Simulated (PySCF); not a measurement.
# C2H4Cl2NSi2 (doublet): what the fields show

```yaml
atoms:
  - { symbol: N, position_ang: [1.4774, -1.0187, -2.3104] }
  - { symbol: Si, position_ang: [1.0492, -0.8931, -0.7614] }
  - { symbol: C, position_ang: [-0.7700, -0.5376, -0.5316] }
  - { symbol: C, position_ang: [-1.2341, 0.1886, 0.4838] }
  - { symbol: Cl, position_ang: [-2.9688, 0.3886, 0.7072] }
  - { symbol: Si, position_ang: [-0.2618, 1.0314, 1.8442] }
  - { symbol: Cl, position_ang: [1.1971, 2.2412, 1.0989] }
  - { symbol: H, position_ang: [2.4076, -1.2104, -2.6508] }
  - { symbol: H, position_ang: [1.6498, -1.0149, 0.5697] }
  - { symbol: H, position_ang: [-1.4535, -0.9358, -1.2664] }
  - { symbol: H, position_ang: [-1.0873, 1.7633, 2.7908] }
```

Geometry: GFN2-xTB.

Method: UKS B3LYP, pcH-1 on C Cl H N Si, non-relativistic, mean-field spin-orbit, GIAO in PySCF.

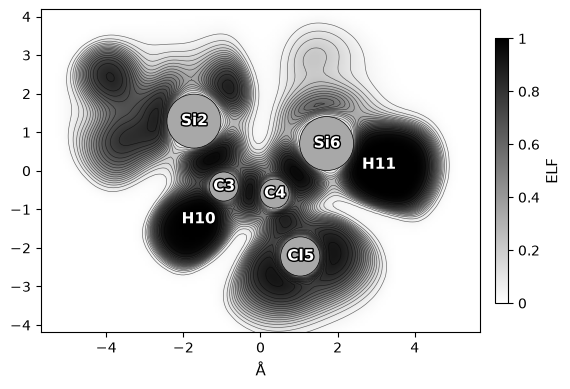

Figure 1. ELF on the plane of atoms Cl5, C4 and Si6. Grey discs cover the atomic cores.

Q: What does the map show?

A:
- Atoms in the plane: Si, C, Cl and H.
- C–C (1.33 Å): the ELF peaks at about 0.90 between the atoms; a multiple bond.
- C–Cl (1.76 Å): the ELF peaks at about 0.90 between the atoms, as expected for localised, covalent bonding.
- C–Si (1.87 Å): the ELF peaks at about 0.95 between the atoms (localised, covalent bonding).
- C–H (1.08 Å): the ELF climbs to about 1 towards the hydrogen, as it does in any bond to H; a covalent bond by its length.
- The ELF also peaks beside Cl5, away from the bonds: non-bonding electrons, paired or unpaired.

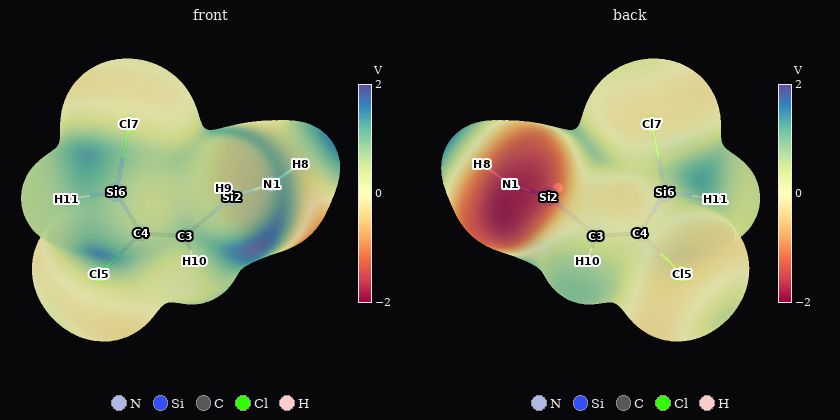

Figure 2. The electrostatic potential painted on the density surface at 0.002 e/bohr³, seen from the front and from behind; red is negative and blue positive.

Q: Where is the surface potential most negative and most positive?

A: The most negative region (about −1.9 V, or −44 kcal/mol for a unit charge) lies over N1, the most positive (about +1.7 V, or +39 kcal/mol for a unit charge) over Si2. Cl5 shows a σ-hole: about +0.6 V, or +14 kcal/mol for a unit charge at the tip opposite its bond, against about −0.1 V on its flanks. N1 is a likely acceptor of a hydrogen bond.

The PySCF run behind this (11 atoms in its input) needed 1.8 min of wall time on one thread of Arm Neoverse V1, with a peak memory of 0.97 GiB. The host was shared with other jobs.
